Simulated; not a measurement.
## HfC: geometry relaxation (part 1 of 2)

System: HfC (2 atoms in the cell).
Method: DFT PBEsol, scalar-relativistic, plane waves, PAW, no spin polarisation.

The structure was built on a prototype by a generator; it need not be a known phase.

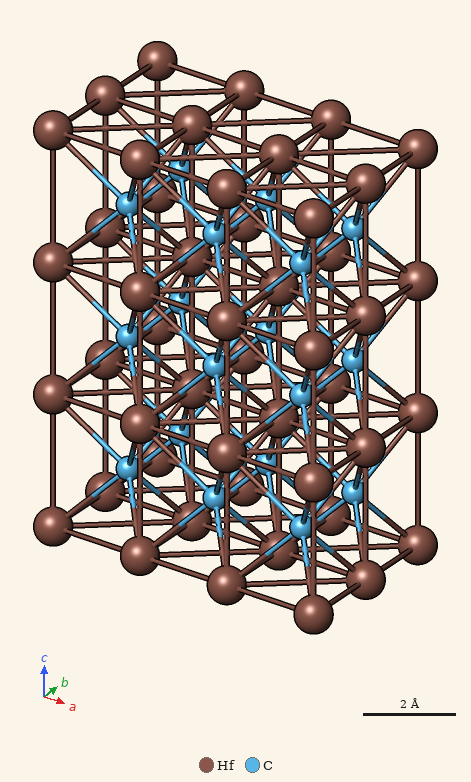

Fig. 1: The input geometry (ball-and-stick view of the cell of the calculation, repeated 3 × 2 × 3, seen slightly off an axis). An atom can appear more than once, as a periodic image. Near neighbours in the periodic cell (some may lie outside the picture): Hf has 6 C at 2.31 Å and 8 Hf at 2.98 to 3.06 Å; C has 6 Hf at 2.31 Å.

**Input file**
```yaml
crystal:
  lattice:
    - [3.0557770295, 0.0, 0.0]
    - [-1.5278885148, 2.6463805359, 0.0]
    - [0.0, 0.0, 2.982286985]
  atoms:
    - { symbol: Hf, position: [0.0, 0.0, 0.0] }
    - { symbol: C, position: [0.6666666667, 0.3333333333, 0.5] }
basis:
  ecutwfc: 420
  ecutrho_ratio: 4
kpoints:
  mp_grid: { grid: [12, 12, 12] }
hamiltonian:
  xc: pbesol
scf:
  occupations: { method: gaussian, width: 0.05 }
output:
  forces: true
  stress: true
  eigenvalues: true
relax:
  f_tol: 0.01
  max_steps: 60
  cell: { stress_tol: 0.04 }
```

Machine: 4 threads of Arm Neoverse V1, 112 GiB of memory available, shared host.

Launched with:
```bash
dft run input.yaml --threads 4 --pin off --max-ram 9216MiB --backend cpu --events-out ev --progress --plain --runs-dir out
```

**Output**
```
Engine: dft, aarch64-unknown-linux-gnu
Pseudopotentials: kind: paw
Pseudopotential: Hf, paw, valence charge 26, recommended cutoff 420 eV (normal), Hf.paw
Pseudopotential: C, paw, valence charge 4, recommended cutoff 420 eV (normal), C.paw
Functional definition: PBEsol
  exchange = pbesol_x
  correlation = pbesol_c
Crystal: 2 atoms, lattice volume = 24.117 Å³
Basis set: ecut = 420 eV, 441 PW (Γ), exchange–correlation on 48×48×40 points (8 copies of the dense FFT grid, shifted against one another)
Bands: 19, of which v1, the nominal top of the filled ones, is band 15 counted from 1 (14 counted from 0)
Symmetry: 12 space group operations
Space group: P-6m2 (ITA 187), of the structure as read, at distance tolerance 2.9e-5 Å
k-points: 133 of 1728 (time reversal used)
Non-local potential: Hf, projectors of the file, l = 0: 3, l = 1: 2, l = 2: 2, l = 3: 3
Non-local potential: C, projectors of the file, l = 0: 2, l = 1: 2, l = 2: 1
PAW form: soft (Blöchl's): semilocal exchange-correlation on the pseudo side does not see the compensation charge
PAW frozen core: Hf, regenerated for the run's functional, and the local potential with it (the file was generated under x = pbe(κ = 0.804, μ = 0.2195149727645171), c = pbe(β = 0.06672455060314922))
PAW frozen core: C, regenerated for the run's functional, and the local potential with it (the file was generated under x = pbe(κ = 0.804, μ = 0.2195149727645171), c = pbe(β = 0.06672455060314922))
PAW one-centre angular grid: Hf, 590 points (default); XC on 64 Gauss nodes
PAW one-centre angular grid: C, 110 points (default); XC on 64 Gauss nodes
Initial density: superposition of atomic densities (neutral atoms: chi_scale 0, normalization atom), corrected by the library's trained network
Initial wavefunctions: pseudopotential atomic-orbital guess
Functional: x = pbesol(κ = 0.804, μ = 0.12345679012345678), c = pbesol(β = 0.046)
SCF iter   1: F=—  HF=-15844.974223 eV  |F-HF|=—  |Δ(HF+E_count)|=         —  Δρ=1.50e-2  dr2=5.49e-2  ethr=1.77e-3  ⟨swp⟩=5.3  Hψ=10650  notcnv=0
preconditioner: auto → none  [metal: Δε(μ)=0.015 eV  Ē_g=18.006 eV  σ=0.050 eV  W_gap=0.17  n_scr=8 (ndim 8)  ℏωp=40.0 eV  f_vac=0.000  D(μ)=0.68/eV (n_scr^D=2)  sad-step TF]
SCF iter   2: F=—  HF=-15844.968740 eV  |F-HF|=—  |Δ(HF+E_count)|=   5.48e-3  Δρ=9.93e-3  dr2=2.60e-2  ethr=1.83e-4  ⟨swp⟩=1.1  Hψ=3606  notcnv=0
SCF iter   3: F=—  HF=-15844.963777 eV  |F-HF|=—  |Δ(HF+E_count)|=   4.96e-3  Δρ=1.02e-3  dr2=1.22e-4  ethr=8.68e-5  ⟨swp⟩=2.0  Hψ=3690  notcnv=0
SCF iter   4: F=—  HF=-15844.963798 eV  |F-HF|=—  |Δ(HF+E_count)|=   2.10e-5  Δρ=2.46e-4  dr2=1.16e-5  ethr=4.07e-7  ⟨swp⟩=2.0  Hψ=4540  notcnv=0
SCF iter   5: F=—  HF=-15844.963770 eV  |F-HF|=—  |Δ(HF+E_count)|=   2.76e-5  Δρ=1.19e-4  dr2=2.04e-6  ethr=3.88e-8  ⟨swp⟩=2.4  Hψ=4654  notcnv=0
SCF iter   6: F=—  HF=-15844.963768 eV  |F-HF|=—  |Δ(HF+E_count)|=   1.56e-6  Δρ=3.79e-5  dr2=1.86e-7  ethr=6.80e-9  ⟨swp⟩=2.0  Hψ=4328  notcnv=0
SCF iter   7: F=-15844.963768 eV  HF=-15844.963768 eV  |F-HF|=3.66e-8  |Δ(HF+E_count)|=   1.72e-7  Δρ=8.74e-6  dr2=1.21e-8  ethr=3.33e-10  ⟨swp⟩=4.8  Hψ=9869  notcnv=0
SCF 1 converged in 7 iterations: F = -15844.963768 eV  dr2 = 1.21e-8
  greatest PAW one-centre occupation: 0.998 electrons in one spin orbital (limit 2), on the Hf atom at site 0 (counted from 0), in its partial waves of l = 0
relax step   1: F+E_penalty+E_count = -15844.96376828 eV  Δ(F+E_penalty+E_count) = +0.000e0 eV  max|allowed force component| = 5.551e-17 eV/Å  Δτ_max = 0.0000 Å  P = +11.985 GPa  Ω = 24.117 Å³  (7 SCF iters, dr2 threshold 1.00e-7 eV, accepted)
Crystal: 2 atoms, lattice volume = 25.533 Å³
Basis set: ecut = 420 eV, 501 PW (Γ), exchange–correlation on 48×48×40 points (8 copies of the dense FFT grid, shifted against one another)
Initial density: handed on by an earlier stage of this run
Initial wavefunctions: those handed on with the density
iter 1 solved again at ethr=7.66e-5 eV; its pass at ethr=3.10e-3 eV (dr2=2.30e-2 eV) is discarded
SCF iter   1: F=—  HF=-15845.145268 eV  |F-HF|=—  |Δ(HF+E_count)|=         —  Δρ=1.03e-2  dr2=2.41e-2  ethr=7.66e-5  ⟨swp⟩=2.0  Hψ=19407  notcnv=0
preconditioner: auto → none  [metal: Δε(μ)=0.034 eV  Ē_g=17.859 eV  σ=0.050 eV  W_gap=0.35  n_scr=8 (ndim 8)  ℏωp=38.9 eV  f_vac=0.000  D(μ)=0.53/eV (n_scr^D=0)]
SCF iter   2: F=—  HF=-15845.136982 eV  |F-HF|=—  |Δ(HF+E_count)|=   8.29e-3  Δρ=3.20e-3  dr2=1.23e-3  ethr=7.66e-5  ⟨swp⟩=2.0  Hψ=3637  notcnv=0
SCF iter   3: F=—  HF=-15845.136871 eV  |F-HF|=—  |Δ(HF+E_count)|=   1.11e-4  Δρ=8.41e-4  dr2=6.19e-5  ethr=4.10e-6  ⟨swp⟩=2.0  Hψ=4498  notcnv=0
SCF iter   4: F=—  HF=-15845.136904 eV  |F-HF|=—  |Δ(HF+E_count)|=   3.28e-5  Δρ=2.51e-4  dr2=8.92e-6  ethr=2.06e-7  ⟨swp⟩=2.5  Hψ=5080  notcnv=0
SCF iter   5: F=—  HF=-15845.136895 eV  |F-HF|=—  |Δ(HF+E_count)|=   9.10e-6  Δρ=4.02e-5  dr2=3.44e-7  ethr=2.97e-8  ⟨swp⟩=2.1  Hψ=4610  notcnv=0
SCF iter   6: F=-15845.136894 eV  HF=-15845.136894 eV  |F-HF|=7.81e-9  |Δ(HF+E_count)|=   3.91e-7  Δρ=1.24e-5  dr2=1.20e-8  ethr=6.67e-10  ⟨swp⟩=7.0  Hψ=13780  notcnv=0
SCF 2 converged in 6 iterations: F = -15845.136894 eV  dr2 = 1.20e-8
relax step   2: F+E_penalty+E_count = -15845.13689438 eV  Δ(F+E_penalty+E_count) = -1.731e-1 eV  max|allowed force component| = 7.401e-17 eV/Å  Δτ_max = 0.0000 Å  P = +0.870 GPa  Ω = 25.533 Å³  energy of the carried Pulay correction = -2.442e-3 eV  (6 SCF iters, dr2 threshold 2.00e-7 eV, accepted)
Crystal: 2 atoms, lattice volume = 25.551 Å³
iter 1 solved again at ethr=6.77e-7 eV; its pass at ethr=3.10e-3 eV (dr2=2.03e-4 eV) is discarded
SCF iter   1: F=—  HF=-15845.138404 eV  |F-HF|=—  |Δ(HF+E_count)|=         —  Δρ=8.70e-4  dr2=2.01e-4  ethr=6.77e-7  ⟨swp⟩=3.4  Hψ=17012  notcnv=0
preconditioner: auto → none  [insulator: Δε(μ)=0.067 eV  Ē_g=17.823 eV  σ=0.050 eV  W_gap=0.60  n_scr=8 (ndim 8)  ℏωp=38.9 eV  f_vac=0.000  D(μ)=0.26/eV (n_scr^D=0)  ε∞_Penn≈5.8]
SCF iter   2: F=—  HF=-15845.138340 eV  |F-HF|=—  |Δ(HF+E_count)|=   6.45e-5  Δρ=2.78e-4  dr2=1.20e-5  ethr=6.70e-7  ⟨swp⟩=2.0  Hψ=3023  notcnv=0
SCF iter   3: F=—  HF=-15845.138342 eV  |F-HF|=—  |Δ(HF+E_count)|=   2.45e-6  Δρ=6.55e-5  dr2=3.91e-7  ethr=4.01e-8  ⟨swp⟩=2.0  Hψ=4248  notcnv=0
iter 4 did not close the SCF: its close was put off for the readings that it lacked (scf_convergence_deferred on its scf_iter line)
SCF iter   4: F=-15845.138342 eV  HF=-15845.138342 eV  |F-HF|=4.35e-8  |Δ(HF+E_count)|=   9.63e-8  Δρ=1.22e-5  dr2=1.69e-8  ethr=1.30e-9  ⟨swp⟩=2.1  Hψ=4164  notcnv=0
iter 5 did not close the SCF: its close was put off for the readings that it lacked (scf_convergence_deferred on its scf_iter line)
SCF iter   5: F=-15845.138342 eV  HF=-15845.138342 eV  |F-HF|=9.40e-9  |Δ(HF+E_count)|=   1.13e-8  Δρ=2.84e-6  dr2=1.40e-9  ethr=5.62e-11  ⟨swp⟩=2.8  Hψ=5359  notcnv=0
SCF iter   6: F=-15845.138342 eV  HF=-15845.138342 eV  |F-HF|=3.69e-10  |Δ(HF+E_count)|=   3.15e-9  Δρ=7.82e-7  dr2=5.78e-11  ethr=4.67e-12  ⟨swp⟩=2.0  Hψ=8989  notcnv=0
SCF 3 converged in 6 iterations: F = -15845.138342 eV  dr2 = 5.78e-11
relax step   3: F+E_penalty+E_count = -15845.13834228 eV  Δ(F+E_penalty+E_count) = -1.448e-3 eV  max|allowed force component| = 1.850e-17 eV/Å  Δτ_max = 0.0000 Å  P = +0.497 GPa  Ω = 25.551 Å³  energy of the carried Pulay correction = -2.458e-3 eV  (6 SCF iters, dr2 threshold 2.00e-7 eV, accepted)
Crystal: 2 atoms, lattice volume = 25.610 Å³
iter 1 solved again at ethr=2.51e-7 eV; its pass at ethr=3.10e-3 eV (dr2=7.53e-5 eV) is discarded
SCF iter   1: F=—  HF=-15845.138390 eV  |F-HF|=—  |Δ(HF+E_count)|=         —  Δρ=4.54e-4  dr2=7.15e-5  ethr=2.51e-7  ⟨swp⟩=2.2  Hψ=15156  notcnv=0
preconditioner: auto → none  [insulator: Δε(μ)=0.060 eV  Ē_g=17.817 eV  σ=0.050 eV  W_gap=0.57  n_scr=8 (ndim 8)  ℏωp=38.8 eV  f_vac=0.000  D(μ)=0.26/eV (n_scr^D=0)  ε∞_Penn≈5.7]
SCF iter   2: F=—  HF=-15845.138381 eV  |F-HF|=—  |Δ(HF+E_count)|=   9.24e-6  Δρ=1.14e-4  dr2=3.88e-6  ethr=2.38e-7  ⟨swp⟩=2.0  Hψ=3000  notcnv=0
iter 3 did not close the SCF: its close was put off for the readings that it lacked (scf_convergence_deferred on its scf_iter line)
SCF iter   3: F=-15845.138380 eV  HF=-15845.138380 eV  |F-HF|=4.22e-8  |Δ(HF+E_count)|=   6.06e-7  Δρ=2.19e-5  dr2=4.12e-8  ethr=1.29e-8  ⟨swp⟩=2.1  Hψ=4498  notcnv=0
iter 4 did not close the SCF: its close was put off for the readings that it lacked (scf_convergence_deferred on its scf_iter line)
SCF iter   4: F=-15845.138380 eV  HF=-15845.138380 eV  |F-HF|=4.47e-10  |Δ(HF+E_count)|=   4.77e-8  Δρ=8.58e-6  dr2=8.37e-9  ethr=1.37e-10  ⟨swp⟩=2.3  Hψ=4538  notcnv=0
iter 5 did not close the SCF: its close was put off for the readings that it lacked (scf_convergence_deferred on its scf_iter line)
SCF iter   5: F=-15845.138380 eV  HF=-15845.138380 eV  |F-HF|=1.55e-8  |Δ(HF+E_count)|=   7.41e-9  Δρ=5.10e-6  dr2=5.09e-9  ethr=2.79e-11  ⟨swp⟩=2.2  Hψ=4750  notcnv=0
SCF iter   6: F=-15845.138380 eV  HF=-15845.138380 eV  |F-HF|=3.51e-10  |Δ(HF+E_count)|=   5.29e-9  Δρ=6.89e-7  dr2=1.02e-10  ethr=1.70e-11  ⟨swp⟩=2.4  Hψ=9548  notcnv=0
SCF 4 converged in 6 iterations: F = -15845.138380 eV  dr2 = 1.02e-10
relax step   4: F+E_penalty+E_count = -15845.13838023 eV  Δ(F+E_penalty+E_count) = -3.795e-5 eV  max|allowed force component| = 9.252e-17 eV/Å  Δτ_max = 0.0000 Å  P = -0.053 GPa  Ω = 25.610 Å³  energy of the carried Pulay correction = -2.548e-3 eV  (6 SCF iters, dr2 threshold 2.00e-7 eV, accepted)
Crystal: 2 atoms, lattice volume = 25.604 Å³
iter 1 solved again at ethr=2.16e-9 eV; its pass at ethr=3.10e-3 eV (dr2=6.49e-7 eV) is discarded
SCF iter   1: F=—  HF=-15845.138382 eV  |F-HF|=—  |Δ(HF+E_count)|=         —  Δρ=4.21e-5  dr2=6.16e-7  ethr=2.16e-9  ⟨swp⟩=2.2  Hψ=15177  notcnv=0
preconditioner: auto → none  [insulator: Δε(μ)=0.057 eV  Ē_g=17.816 eV  σ=0.050 eV  W_gap=0.55  n_scr=8 (ndim 8)  ℏωp=38.8 eV  f_vac=0.000  D(μ)=0.26/eV (n_scr^D=0)  ε∞_Penn≈5.8]
SCF iter   2: F=—  HF=-15845.138390 eV  |F-HF|=—  |Δ(HF+E_count)|=   7.82e-6  Δρ=1.06e-5  dr2=3.46e-8  ethr=2.05e-9  ⟨swp⟩=2.0  Hψ=2994  notcnv=0
iter 3 did not close the SCF: its close was put off for the readings that it lacked (scf_convergence_deferred on its scf_iter line)
SCF iter   3: F=-15845.138390 eV  HF=-15845.138390 eV  |F-HF|=3.57e-10  |Δ(HF+E_count)|=   5.68e-9  Δρ=1.96e-6  dr2=3.30e-10  ethr=1.15e-10  ⟨swp⟩=2.0  Hψ=4250  notcnv=0
iter 4 did not close the SCF: its close was put off for the readings that it lacked (scf_convergence_deferred on its scf_iter line)
SCF iter   4: F=-15845.138390 eV  HF=-15845.138390 eV  |F-HF|=2.91e-11  |Δ(HF+E_count)|=  4.18e-10  Δρ=2.87e-7  dr2=2.37e-11  ethr=1.10e-12  ⟨swp⟩=2.2  Hψ=4556  notcnv=0
iter 5 did not close the SCF: its close was put off for the readings that it lacked (scf_convergence_deferred on its scf_iter line)
SCF iter   5: F=-15845.138390 eV  HF=-15845.138390 eV  |F-HF|=2.18e-11  |Δ(HF+E_count)|=    0.00e0  Δρ=8.78e-8  dr2=1.61e-12  ethr=1.00e-12  ⟨swp⟩=2.1  Hψ=3579  notcnv=0
SCF iter   6: F=-15845.138390 eV  HF=-15845.138390 eV  |F-HF|=7.28e-12  |Δ(HF+E_count)|=  1.09e-11  Δρ=3.05e-8  dr2=1.50e-13  ethr=1.00e-12  ⟨swp⟩=2.0  Hψ=6490  notcnv=0
SCF 5 converged in 6 iterations: F = -15845.138390 eV  dr2 = 1.50e-13
relax step   5: F+E_penalty+E_count = -15845.13839029 eV  Δ(F+E_penalty+E_count) = -1.006e-5 eV  max|allowed force component| = 9.252e-17 eV/Å  Δτ_max = 0.0000 Å  P = -0.001 GPa  Ω = 25.604 Å³  energy of the carried Pulay correction = -2.539e-3 eV  (6 SCF iters, dr2 threshold 2.32e-8 eV, accepted)
Initial wavefunctions: pseudopotential atomic-orbital guess (no wavefunctions were taken with the density)
iter 1 solved again at ethr=3.95e-8 eV; its pass at ethr=3.10e-3 eV (dr2=1.19e-5 eV) is discarded
SCF iter   1: F=—  HF=-15845.142774 eV  |F-HF|=—  |Δ(HF+E_count)|=         —  Δρ=3.94e-4  dr2=7.62e-6  ethr=3.95e-8  ⟨swp⟩=3.2  Hψ=18102  notcnv=0
preconditioner: auto → none  [insulator: Δε(μ)=0.057 eV  Ē_g=17.815 eV  σ=0.050 eV  W_gap=0.55  n_scr=8 (ndim 8)  ℏωp=38.8 eV  f_vac=0.000  D(μ)=0.26/eV (n_scr^D=0)  ε∞_Penn≈5.8]
SCF iter   2: F=—  HF=-15845.142788 eV  |F-HF|=—  |Δ(HF+E_count)|=   1.39e-5  Δρ=1.91e-4  dr2=1.20e-6  ethr=2.54e-8  ⟨swp⟩=2.0  Hψ=3977  notcnv=0
SCF iter   3: F=—  HF=-15845.142792 eV  |F-HF|=—  |Δ(HF+E_count)|=   3.72e-6  Δρ=6.12e-5  dr2=1.27e-7  ethr=4.01e-9  ⟨swp⟩=2.0  Hψ=3999  notcnv=0
SCF iter   4: F=—  HF=-15845.142792 eV  |F-HF|=—  |Δ(HF+E_count)|=   2.38e-7  Δρ=1.24e-5  dr2=6.70e-9  ethr=4.22e-10  ⟨swp⟩=2.0  Hψ=4548  notcnv=0
SCF iter   5: F=—  HF=-15845.142792 eV  |F-HF|=—  |Δ(HF+E_count)|=   1.12e-8  Δρ=1.33e-6  dr2=1.11e-10  ethr=2.23e-11  ⟨swp⟩=2.0  Hψ=4067  notcnv=0
SCF iter   6: F=-15845.142792 eV  HF=-15845.142792 eV  |F-HF|=0.00e0  |Δ(HF+E_count)|=  1.47e-10  Δρ=1.05e-7  dr2=8.13e-13  ethr=1.00e-12  ⟨swp⟩=6.3  Hψ=12500  notcnv=0
SCF 6 converged in 6 iterations: F = -15845.142792 eV  dr2 = 8.13e-13
relax step   6: F+E_penalty+E_count = -15845.14279232 eV  Δ(F+E_penalty+E_count) = -4.402e-3 eV  max|allowed force component| = 9.252e-17 eV/Å  Δτ_max = 0.0000 Å  P = +0.171 GPa  Ω = 25.604 Å³  stress off target by 2.73e-1 GPa  SCF on the basis re-selected at this cell (its energy is not comparable with the rows above)  (6 SCF iters)
basis re-selected at this cell: Δ(F+E_penalty+E_count) = -4.402e-3 eV, ΔP = +0.172 GPa vs the last step (what re-selecting the basis moved, of the pressure what is left beyond the Pulay correction that the steps carried, after the strain that the cell walked since its last selection, with what the two solves' SCF thresholds leave and, on support functions, any second-order correction that the steps lacked; it is no measure of the basis error at this ecutwfc). This SCF's stress stands 2.73e-1 GPa from its target on what of the cell is left free (relax.cell.stress_tol is 4.00e-2 GPa) and its largest allowed force component is 9.25e-17 eV/Å (relax.f_tol is 1.00e-2 eV/Å): not within both, so this SCF does not close the relaxation
Crystal: 2 atoms, lattice volume = 25.628 Å³
iter 1 solved again at ethr=2.31e-8 eV; its pass at ethr=3.10e-3 eV (dr2=6.92e-6 eV) is discarded
```

Run time: the PBEsol cell relaxation behind this (2 atoms in its input) took 18 s of wall time on 4 threads of Arm Neoverse V1. The machine was shared, and the program was a development build.
